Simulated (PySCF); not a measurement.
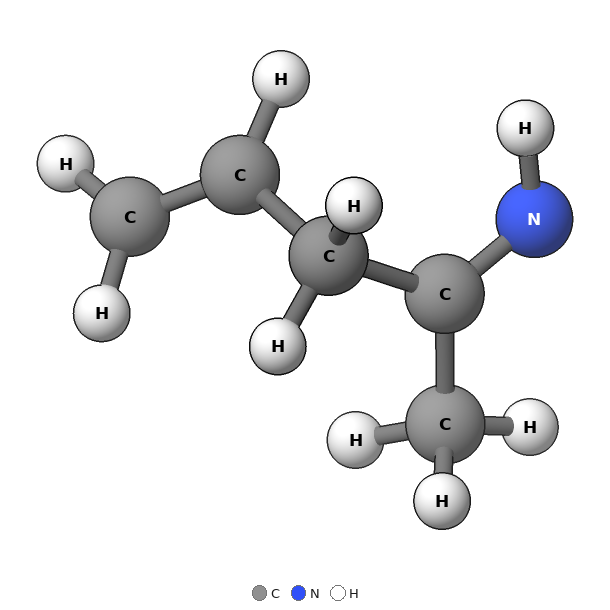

A ball-and-stick model of a molecule.

Geometry: a frame of a GFN2-xTB molecular-dynamics simulation, not a minimum.

### What is the molecular formula?

C₅H₉N, 15 atoms: 5 carbon, 9 hydrogen and 1 nitrogen.

### Count the bonded pairs by element.

8 C–H, 4 C–C, 1 N–H, 1 C–N.

### Write the SMILES.

[H]/N=C(/C)CC=C

Run time: the PBE0/pcSseg-1 NMR shielding run behind this (15 atoms in its input) took 8 s on one thread of AMD EPYC 9R45, with a peak memory of 0.71 GiB. The host was shared, so the time is rough.
